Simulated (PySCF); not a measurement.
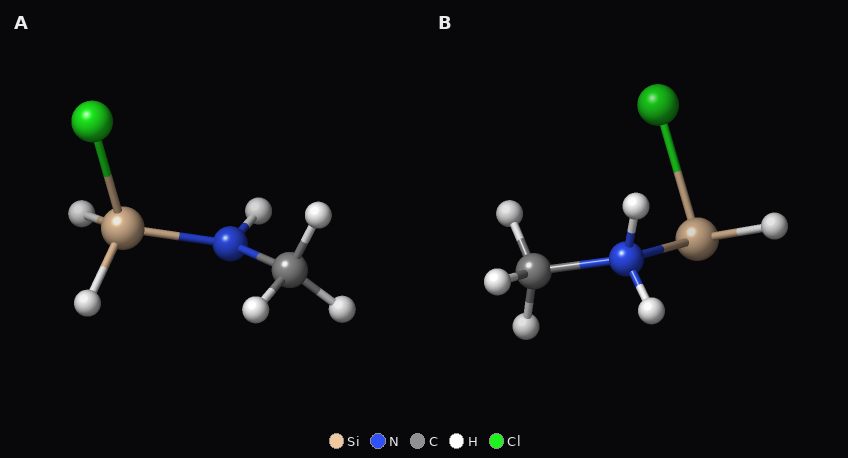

2 stationary structures of one formula. Geometries: PBE0-D4/def2-TZVP. Electronic energies: SPW92 (LDA)/def2-TZVPP (PySCF 2.14.0), without zero-point energy. No frequency run is at hand to confirm each as a minimum. Each is one conformer, not always the lowest.

Rank them by energy, lowest first.

Answer. A is lowest; B lies 27.2 kcal/mol above it.

Run times: of two timed runs behind this (inputs of 10 atoms), the shorter took 18 s of wall time and the longer 19 s, on 4 threads of Intel Xeon at 2.5 GHz. The hosts were shared, so the times are rough.
